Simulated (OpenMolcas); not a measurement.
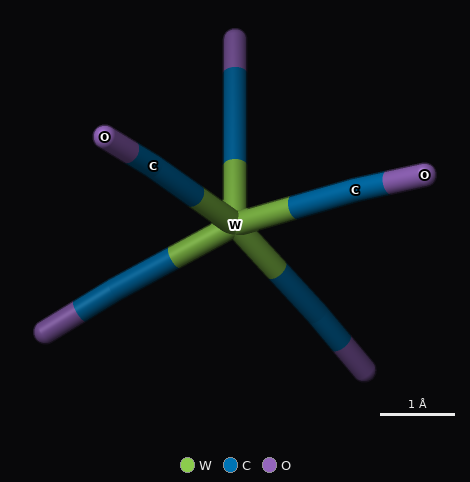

Figure 1. The input geometry (stick view, seen at a tilt). Sticks mark near contacts.

# Single-point calculation, with input and output: C5O5W (charge −1) (part 1 of 2)

The run: single-point calculation of C5O5W, charge −1, multiplicity 2, SMILES [O+]#[C-]->[W-](<-[C-]#[O+])(<-[C-]#[O+])(<-[C-]#[O+])<-[C-]#[O+]. Method and program: NEVPT2/ANO-RCC-VDZ, DKH2 (OpenMolcas 26.06).

The geometry comes from this level: GFN2-xTB.

## The input
```
&GATEWAY
 Coord=mol.xyz
 Basis=ANO-RCC-VDZ
 Group=NoSym
 RICD

&SEWARD

&RASSCF
 FileOrb=$CurrDir/step2.RasOrb
 Spin=2
 Nactel=7 0 0
 Inactive=69
 Ras2=8
 OrbListing=Nothing

&CASPT2
 SC-NEVPT2
```

## File mol.xyz
```
11

W      0.001100     0.003350    -0.189550
C      0.000460    -0.015320     1.780740
O     -0.003000    -0.023390     2.943160
C      1.973560     0.011830    -0.444230
O      3.112030     0.016420    -0.673780
C     -0.006240     1.974530    -0.453680
O     -0.010360     3.111480    -0.691390
C     -1.970340    -0.000540    -0.455390
O     -3.107240    -0.004900    -0.692800
C      0.005220    -1.967450    -0.447310
O      0.004790    -3.106010    -0.675770
```

Machine: 1 thread of Arm Neoverse V1, 24 GiB of memory available, shared host.

Launch command:
```bash
export MOLCAS_MEM=1860
pymolcas step10.inp > step10.log
```

## What the program printed
```
--- Start Module: gateway ---

                                              &GATEWAY

                       available to each process: 1.9 GB of memory, 1 thread

++    Symmetry information:
      ---------------------

                    Character Table for C1

                             E
                    a        1  x, y, xy, Rz, z, xz, Ry, yz, Rx, I
--

++    Basis set information:
      ----------------------

      Basis set label: W.ANO-RCC...7S6P4D2F.

      Electronic valence basis set:
      ------------------
      Associated Effective Charge  74.000000 au
      Associated Actual Charge     74.000000 au
      Nuclear Model: Point charge

      Shell  nPrim  nBasis  Cartesian Spherical Contaminant
         s      24       7        X
         p      21       6        X
         d      15       4                 X
         f      11       2                 X

      Basis set label: C.ANO-RCC...3S2P.

      Electronic valence basis set:
      ------------------
      Associated Effective Charge   6.000000 au
      Associated Actual Charge      6.000000 au
      Nuclear Model: Point charge

      Shell  nPrim  nBasis  Cartesian Spherical Contaminant
         s      14       3        X
         p       9       2        X

      Basis set label: O.ANO-RCC...3S2P.

      Electronic valence basis set:
      ------------------
      Associated Effective Charge   8.000000 au
      Associated Actual Charge      8.000000 au
      Nuclear Model: Point charge

      Shell  nPrim  nBasis  Cartesian Spherical Contaminant
         s      14       3        X
         p       9       2        X

      Basis set label: C.ANO-RCC...3S2P.

      Electronic valence basis set:
      ------------------
      Associated Effective Charge   6.000000 au
      Associated Actual Charge      6.000000 au
      Nuclear Model: Point charge

      Shell  nPrim  nBasis  Cartesian Spherical Contaminant
         s      14       3        X
         p       9       2        X

      Basis set label: O.ANO-RCC...3S2P.

      Electronic valence basis set:
      ------------------
      Associated Effective Charge   8.000000 au
      Associated Actual Charge      8.000000 au
      Nuclear Model: Point charge

      Shell  nPrim  nBasis  Cartesian Spherical Contaminant
         s      14       3        X
         p       9       2        X

      Basis set label: C.ANO-RCC...3S2P.

      Electronic valence basis set:
      ------------------
      Associated Effective Charge   6.000000 au
      Associated Actual Charge      6.000000 au
      Nuclear Model: Point charge

      Shell  nPrim  nBasis  Cartesian Spherical Contaminant
         s      14       3        X
         p       9       2        X

      Basis set label: O.ANO-RCC...3S2P.

      Electronic valence basis set:
      ------------------
      Associated Effective Charge   8.000000 au
      Associated Actual Charge      8.000000 au
      Nuclear Model: Point charge

      Shell  nPrim  nBasis  Cartesian Spherical Contaminant
         s      14       3        X
         p       9       2        X

      Basis set label: C.ANO-RCC...3S2P.

      Electronic valence basis set:
      ------------------
      Associated Effective Charge   6.000000 au
      Associated Actual Charge      6.000000 au
      Nuclear Model: Point charge

      Shell  nPrim  nBasis  Cartesian Spherical Contaminant
         s      14       3        X
         p       9       2        X

      Basis set label: O.ANO-RCC...3S2P.

      Electronic valence basis set:
      ------------------
      Associated Effective Charge   8.000000 au
      Associated Actual Charge      8.000000 au
      Nuclear Model: Point charge

      Shell  nPrim  nBasis  Cartesian Spherical Contaminant
         s      14       3        X
         p       9       2        X

      Basis set label: C.ANO-RCC...3S2P.

      Electronic valence basis set:
      ------------------
      Associated Effective Charge   6.000000 au
      Associated Actual Charge      6.000000 au
      Nuclear Model: Point charge

      Shell  nPrim  nBasis  Cartesian Spherical Contaminant
         s      14       3        X
         p       9       2        X

      Basis set label: O.ANO-RCC...3S2P.

      Electronic valence basis set:
      ------------------
      Associated Effective Charge   8.000000 au
      Associated Actual Charge      8.000000 au
      Nuclear Model: Point charge

      Shell  nPrim  nBasis  Cartesian Spherical Contaminant
         s      14       3        X
         p       9       2        X
--

++    Molecular structure info:
      -------------------------

                    ************************************************
                    **** Cartesian Coordinates / bohr, angstrom ****
                    ************************************************

     Center  Label                x              y              z                     x              y              z
        1      W1               0.002079       0.006331      -0.358198              0.001100       0.003350      -0.189550
        2      C2               0.000869      -0.028951       3.365111              0.000460      -0.015320       1.780740
        3      O3              -0.005669      -0.044201       5.561766             -0.003000      -0.023390       2.943160
        4      C4               3.729488       0.022355      -0.839473              1.973560       0.011830      -0.444230
        5      O5               5.880884       0.031029      -1.273260              3.112030       0.016420      -0.673780
        6      C6              -0.011792       3.731321      -0.857331             -0.006240       1.974530      -0.453680
        7      O7              -0.019578       5.879845      -1.306538             -0.010360       3.111480      -0.691390
        8      C8              -3.723403      -0.001020      -0.860562             -1.970340      -0.000540      -0.455390
        9      O9              -5.871833      -0.009260      -1.309202             -3.107240      -0.004900      -0.692800
       10      C10              0.009864      -3.717942      -0.845293              0.005220      -1.967450      -0.447310
       11      O11              0.009052      -5.869508      -1.277020              0.004790      -3.106010      -0.675770

                    ***************************************
                    *    InterNuclear Distances / bohr    *
                    ***************************************

               1 W1            2 C2            3 O3            4 C4            5 O5            6 C6
    1 W1       0.000000
    2 C2       3.723476        0.000000
    3 O3       5.920185        2.196718        0.000000
    4 C4       3.758386        5.619943        7.411592        0.000000
    5 O5       5.949647        7.489503        9.020796        2.194710        0.000000
    6 C6       3.758308        5.654097        7.447108        5.268199        6.970566        0.000000
    7 O7       5.949621        7.532502        9.070177        6.970210        8.308141        2.194995
    8 C8       3.759207        5.632699        7.420897        7.452957        9.613204        5.263691
    9 O9       5.950419        7.505879        9.034562        9.612856       11.752841        6.966793
   10 C10      3.755999        5.597878        7.385596        5.274984        6.979027        7.449304
   11 O11      5.947249        7.460668        8.983509        6.981916        8.324348        9.610021

               7 O7            8 C8            9 O9           10 C10          11 O11
    7 O7       0.000000
    8 C8       6.964323        0.000000
    9 O9       8.302436        2.194788        0.000000
   10 C10      9.608909        5.268114        6.968780        0.000000
   11 O11     11.749425        6.967338        8.302310        2.194454        0.000000

                    *******************************************
                    *    InterNuclear Distances / angstrom    *
                    *******************************************

               1 W1            2 C2            3 O3            4 C4            5 O5            6 C6
    1 W1       0.000000
    2 C2       1.970379        0.000000
    3 O3       3.132827        1.162453        0.000000
    4 C4       1.988852        2.973946        3.922045        0.000000
    5 O5       3.148418        3.963274        4.773599        1.161391        0.000000
    6 C6       1.988811        2.992019        3.940840        2.787811        3.688665        0.000000
    7 O7       3.148404        3.986028        4.799731        3.688476        4.396479        1.161541
    8 C8       1.989287        2.980696        3.926970        3.943935        5.087088        2.785425
    9 O9       3.148826        3.971940        4.780884        5.086904        6.219336        3.686668
   10 C10      1.987589        2.962270        3.908289        2.791401        3.693142        3.942002
   11 O11      3.147148        3.948015        4.753868        3.694671        4.405055        5.085404

               7 O7            8 C8            9 O9           10 C10          11 O11
    7 O7       0.000000
    8 C8       3.685361        0.000000
    9 O9       4.393460        1.161432        0.000000
   10 C10      5.084815        2.787766        3.687719        0.000000
   11 O11      6.217528        3.686957        4.393393        1.161255        0.000000
--

            Nuclear Potential Energy           1458.41218596 au

--- Stop Module: gateway /rc=_RC_ALL_IS_WELL_ ---
--- Module gateway spent 21 seconds ---

--- Start Module: seward ---

                                              &SEWARD

                       available to each process: 1.9 GB of memory, 1 thread

               SEWARD will generate:
                  Multipole Moment integrals up to order  2
                  Kinetic Energy integrals
                  Nuclear Attraction integrals (point charge)
                  One-Electron Hamiltonian integrals
                  Velocity integrals
                  Relativistic Douglas-Kroll-Hess integrals:
                    - Parametrization         : EXP
                    - DKH order of Hamiltonian: 2
                    - DKH order of Properties : 0
                         - multipole moment operators
                         - electric potential operators
                         - contact operators
                  Orbital angular momentum around (  0.0010   0.0032  -0.1853 )
                  Velocity quadrupole around (  0.0010   0.0032  -0.1853 )
                  Atomic mean-field integrals
                  RI decomposed two-electron repulsion integrals stored Cholesky style
                   - acCD auxiliary basis
                   - CD Threshold:   1.00E-04

                   Integrals are discarded if absolute value <: 1.00E-14
                   Integral cutoff threshold is set to       <: 1.00E-16

            Nuclear Potential Energy           1458.41218596 au

      Basis set specifications :
      Symmetry species         a
      Basis functions          149

--- Stop Module: seward /rc=_RC_ALL_IS_WELL_ ---
--- Module seward spent 11 seconds ---

--- Start Module: rasscf ---

                                              &RASSCF

                       available to each process: 1.9 GB of memory, 1 thread

      Header of the ONEINT file:
      --------------------------

      OrdInt status: non-squared

      Cartesian coordinates in angstrom:
      -----------------------------------------------------
      No.  Label        X            Y            Z
      -----------------------------------------------------
       1   W1         0.00110000   0.00335000  -0.18955000
       2   C2         0.00046000  -0.01532000   1.78074000
       3   O3        -0.00300000  -0.02339000   2.94316000
       4   C4         1.97356000   0.01183000  -0.44423000
       5   O5         3.11203000   0.01642000  -0.67378000
       6   C6        -0.00624000   1.97453000  -0.45368000
       7   O7        -0.01036000   3.11148000  -0.69139000
       8   C8        -1.97034000  -0.00054000  -0.45539000
       9   O9        -3.10724000  -0.00490000  -0.69280000
      10   C10        0.00522000  -1.96745000  -0.44731000
      11   O11        0.00479000  -3.10601000  -0.67577000
      -----------------------------------------------------
      Nuclear repulsion energy = 1458.41218596

++    Wave function specifications:
      -----------------------------

      Number of closed shell electrons         138
      Number of electrons in active shells       7
      Max number of holes in RAS1 space          0
      Max nr of electrons in RAS3 space          0
      Number of inactive orbitals               69
      Number of active orbitals                  8
      Number of secondary orbitals              72
      Spin quantum number                      0.5
      State symmetry                             1
--

++    Orbital specifications:
      -----------------------

      Symmetry species                           1
                                                 a
      Frozen orbitals                            0
      Inactive orbitals                         69
      Active orbitals                            8
      RAS1 orbitals                              0
      RAS2 orbitals                              8
      RAS3 orbitals                              0
      Secondary orbitals                        72
      Deleted orbitals                           0
      Number of basis functions                149
--

++    CI expansion specifications:
      ----------------------------

      Number of CSFs                          2352
      Number of determinants                  3920
      Number of root(s) required                 1
      Root chosen for geometry opt.              1
      CI root used                               1

      highest root included in the CI            1
      max. size of the explicit Hamiltonian    200
--

++    Optimization specifications:
      ----------------------------

      RASSCF algorithm: LK RI/DF
      Maximum number of macro iterations       200
      Maximum number of SX iterations          100
      Threshold for RASSCF energy            1.000E-08
      Threshold for max MO rotation          1.000E-01
      Threshold for max BLB element          1.000E-04
      Level shift parameter                  5.000E-01
      Make Quasi-Newton update
--

      The MO-coefficients are taken from the file:
      step2.RasOrb
      Title: RASSCF average (pseudo-natural) orbitals

      Total molecular charge   -1.00

      ************************************************************************************************************************
      *                                            Wave function control section                                             *
      ************************************************************************************************************************

                                         RASSCF iterations: Energy and convergence statistics
                                         ----------------------------------------------------
```

Timing: the OpenMolcas run behind this (11 atoms in its input) took 2 min on one thread of Arm Neoverse V1. The machine was shared, so the time is rough.
